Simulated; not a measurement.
# V_N in AlN: formation energy and charge states

An N vacancy (V_N) in AlN (F4̄3m), in a supercell of 54 atoms. The total energies were computed with PBEsol, at geometries from r²SCAN. Formation energies are given with chemical potentials of the pure elements. For N this is the N-rich limit, where the defect costs the most; under Al-rich conditions every energy is 2.89 eV lower. Each straight piece belongs to one charge state, whose charge is the slope; dots mark the transition levels.

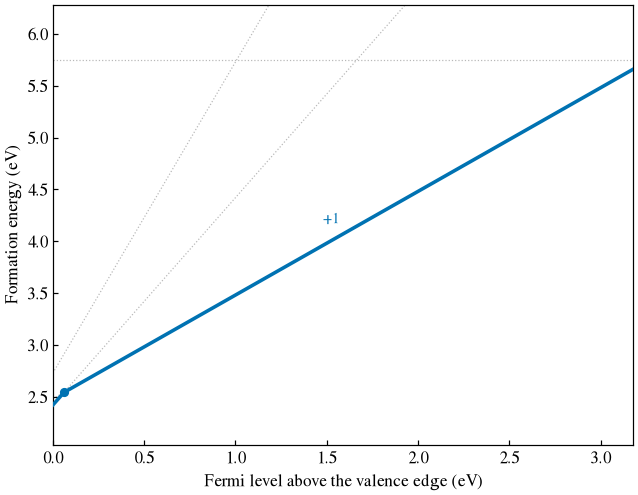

## Questions

1. Which charge state is the lowest with the Fermi level 0.6 eV above the valence edge, and what does the defect cost there?
2. Where is the level ε(+2/+1)?
3. Does it act as a donor or an acceptor when the Fermi level is in the middle of the gap?

## Answers

1. +1, at 3.08 eV.
2. 0.06 eV above the valence edge, which is 3.12 eV below the conduction edge.
3. As a donor: it is positively charged.

Levels within about 0.2 eV of a band edge can't be told from shallow ones in a cell of 54 atoms. Charge states from +3 to −1 were run. In charge state −1 carriers would sit in a band of the host, so it is left out. The corrections for finite cell size reach 1.82 eV. The gap of 3.18 eV is that of PBEsol, which is as a rule too small; with a hybrid functional levels can move by several tenths of an eV too. The host's structure is taken as given; whether AlN has it at room conditions isn't tested.

Measured cost of this study's runs, whether or not they are used above, all on 4 threads of Intel Xeon Platinum 8259CL at 2.50GHz (Skylake/Cascade Lake), shared host:

| run | level | formula | atoms | charge | k-mesh | cutoff | wall time |
| --- | --- | --- | --- | --- | --- | --- | --- |
| SCF | PBEsol | Al27N26 | 53 | -1 | 2×2×2 | 420 eV | 27 s |
| SCF and fields at the nuclei | PBEsol, spin-polarised | Al27N26 | 53 | 0 | 2×2×2 | 420 eV | 61 s |
| SCF | PBEsol | Al27N26 | 53 | +1 | 2×2×2 | 420 eV | 28 s |
| SCF and fields at the nuclei | PBEsol, spin-polarised | Al27N26 | 53 | +2 | 2×2×2 | 420 eV | 70 s |
| SCF | PBEsol | Al27N26 | 53 | +3 | 2×2×2 | 420 eV | 28 s |
| SCF | PBEsol | AlN | 54 | 0 | 2×2×2 | 420 eV | 15 s |
| SCF and bands | PBEsol | AlN | 2 | 0 | 11×11×11 | 420 eV | 2.8 s |
| place-levels (post-processing) | PBEsol | Al27N26 | 53 | 0 | – | – | 0.62 s |

Each time is that of one step. Some steps read the files of earlier runs, which need not all be listed here.
